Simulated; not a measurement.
# Phonon dispersion of HfTe₂

HfTe₂, cubic, space group Fm3̄m (No. 225); a = 6.988 Å. Frequencies computed with PBEsol by linear response on a 4 × 4 × 4 mesh of wavevectors (a plane-wave cutoff of 420 eV and 12 × 12 × 12 k-points), at the computed lattice constants.

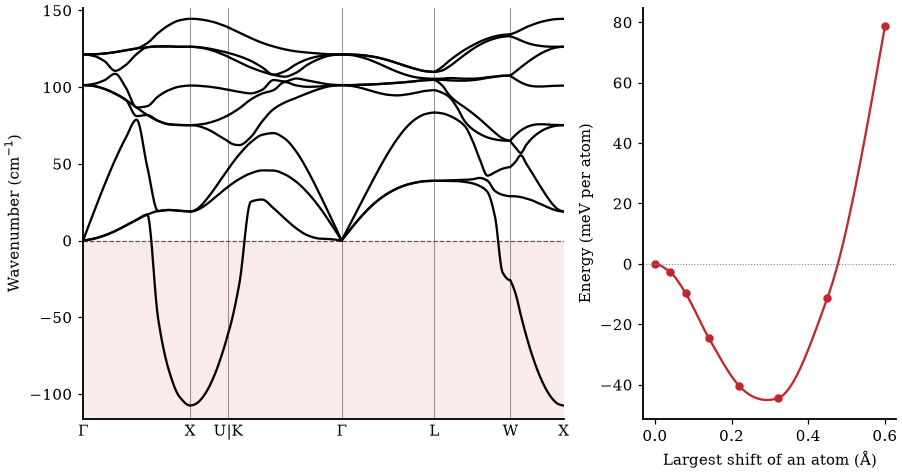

What lies below zero in the plot are imaginary frequencies. One branch dips below zero; the softest mode has 108i cm⁻¹, at X. A static lattice of this kind isn't a minimum of the energy with PBEsol: displacing the atoms along the softest mode lowers it. In it Te has 100 % of the kinetic energy. The right-hand panel shows the energy as the atoms are moved along this pattern in the fixed cell: it falls to −44.5 meV per atom at a shift of about 0.32 Å and then rises again, one side of a double well. Interpolated over the whole Brillouin zone, roughly 3 % of the modes are imaginary. Whether the structure survives at higher temperature isn't settled by this: that takes anharmonic calculations.

This is a hypothetical crystal: its structure was drawn up for calculations, not measured.

Measured cost: 49 min on 4 threads of Arm Neoverse V1, shared host (DFPT phonons, PBEsol, HfTe2, 3 atoms, k-mesh 12×12×12, cutoff 420 eV, q-mesh 4×4×4).
